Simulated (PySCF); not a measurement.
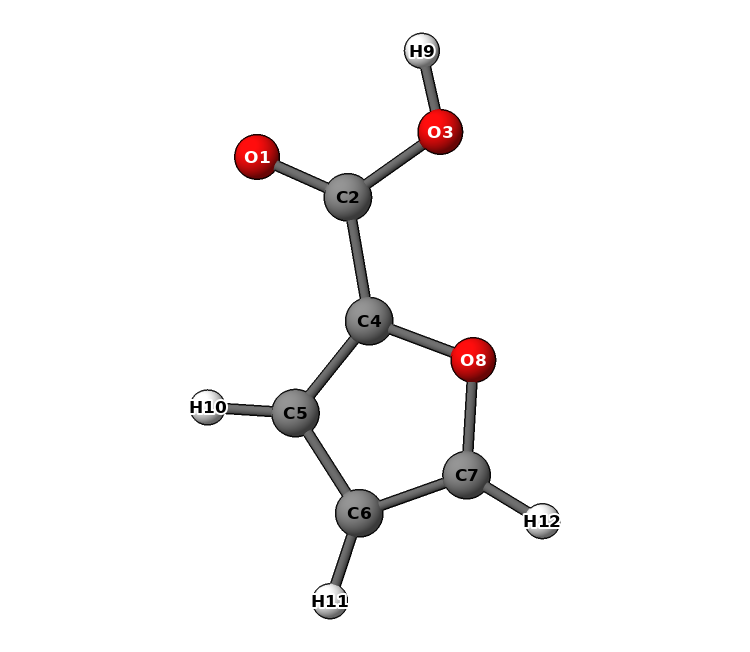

The questions are on isotropic NMR shieldings of the O atoms. Computed geometry: GFN2-xTB optimisation. No frequency run is at hand to confirm it as a minimum. Properties computed with GIAO PBE0/pcSseg-1 NMR shielding, non-relativistic, gas phase (PySCF 2.14.0).

List the isotropic NMR shieldings of the O atoms.

| atom | σ (ppm) |
| --- | --- |
| O1 | −65.4 |
| O3 | 135.7 |
| O8 | 28.0 |

The PBE0/pcSseg-1 NMR shielding run behind this (12 atoms in its input) took 12 s (wall time) on one thread (processor not recorded).
